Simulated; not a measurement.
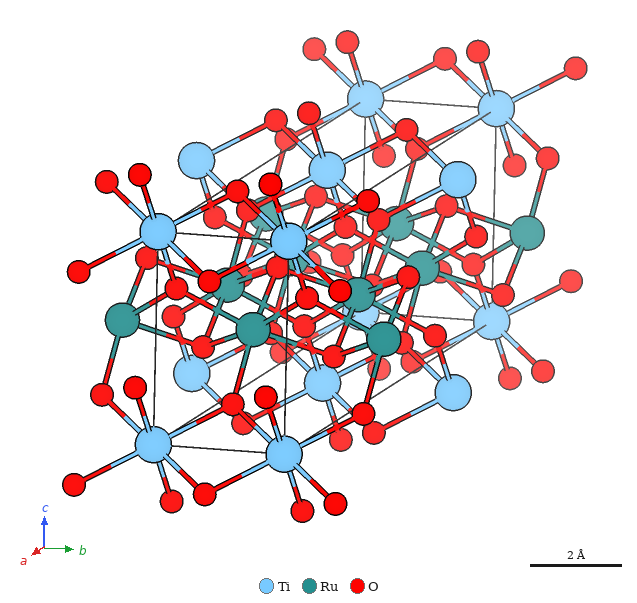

Ball-and-stick drawing of the structure, looking slightly off an axis. The edges of the conventional unit cell are marked. The bonded neighbours beyond the faces are included.

TiRu₂O₆, space group C2/m (No. 12), a = 14.324 Å, b = 3.050 Å, c = 4.764 Å, α = 90.00°, β = 93.90°, γ = 90.00°. Origin of the cell: a structure type filled with these elements by a generator (whether the compound takes this form wasn't checked). Earlier steps of the study may have refined or changed the cell and positions. It was run through an electronic-structure code as a DFT input.

This one geometry was computed with an electronic-structure code (DFT, plane waves, PAW) at three levels of theory: PBE, r2SCAN and PBE+U (U_eff = 4.00 eV on Ti d).

Question: Which level gives the highest pressure at this volume, and what does that say about its equilibrium volume?

Answer: Highest: PBE+U (U_eff = 4.00 eV on Ti d) (1.2 GPa), which points to the largest equilibrium volume. Lowest, with the smallest volume: r2SCAN (-5.2 GPa). Levels within 0.5 GPa of each other can't be told apart.

Question: How does the band gap change with the level of theory?

Answer: All levels give a metal.

Question: Collect the results in a table.

Answer:
| level | cutoff (eV) | k-mesh of the run's cell | gap (eV) | pressure (GPa) |
| --- | --- | --- | --- | --- |
| PBE | 420 | 12×12×8 | metal | 0.0 |
| r2SCAN | 500 | 12×12×8 | metal | -5.2 |
| PBE+U (U_eff = 4.00 eV on Ti d) | 420 | 12×12×8 | metal | 1.2 |

Gaps are taken on the k-mesh, the band path or extra points of each run.

Wall time of the runs with 9 atoms in the input: PBE single point, 89 s; PBE+U single point, 1.8 min; r2SCAN single point, 2.7 min. They ran on 4 threads of Arm Neoverse V2. Launch command: `dft run input.yaml --threads 4 --pin off --max-ram 8192MiB --backend cpu --events-out ev --progress --plain --runs-dir out`. The times give a sense of scale, and aren't a controlled comparison. The hosts were shared with other jobs. The program was a development build.
